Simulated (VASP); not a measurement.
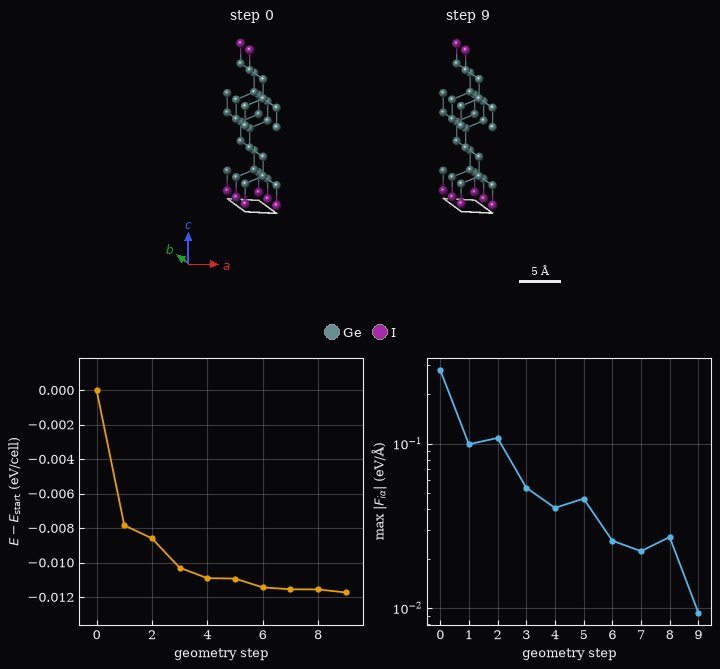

First and last geometry of a relaxation of a slab of composition Ge₅I, with the history of the run. A ball-and-stick model of the 1 × 2 repeat of the cell, outlined in the plane, without the vacuum, seen slightly off an axis.

The run lets the atoms move in a fixed cell.

The calculation used Kohn-Sham DFT of a periodic cell, PBEsol, VASP PAW PBE potentials, recommended (VASP).

Input file:
```
ALGO = Fast
DIPOL = 0.5 0.5 0.500
EDIFF = 1E-7
EDIFFG = -0.01
ENCUT = 520
GGA = PS
IBRION = 2
IDIPOL = 3
ISIF = 2
ISMEAR = 0
KPAR = 4
LASPH = True
LCHARG = False
LDIPOL = True
LREAL = False
LWAVE = False
NELM = 120
NSW = 90
PREC = Accurate
SIGMA = 0.03
```

Run as
```bash
cat potpaw_PBE.64/Ge_d/POTCAR potpaw_PBE.64/I/POTCAR > POTCAR
mpirun -np 4 vasp_std > vasp.out
```

What do the curves and the structures tell?

It converged. The energy falls by 11.7 meV per cell of the calculation in 9 geometry steps. Largest force component: 0.28 eV/Å at the start, 0.0094 eV/Å at the end. The largest moves relative to the layer's centre, 0.033 Å, are those of I atoms. By element the largest moves are I 0.033 Å, Ge 0.017 Å. The cell stays as it was. Near-neighbour distances that change, for instance: Ge–I 2.550 → 2.524 Å, Ge–Ge 2.457 → 2.449 Å.

Time and hardware: the PBEsol relaxation behind this (12 atoms in its input) took 17 min of wall time on 4 MPI ranks of Intel Xeon Platinum 8488C (Sapphire Rapids). The host was shared with other jobs, which can slow a run.
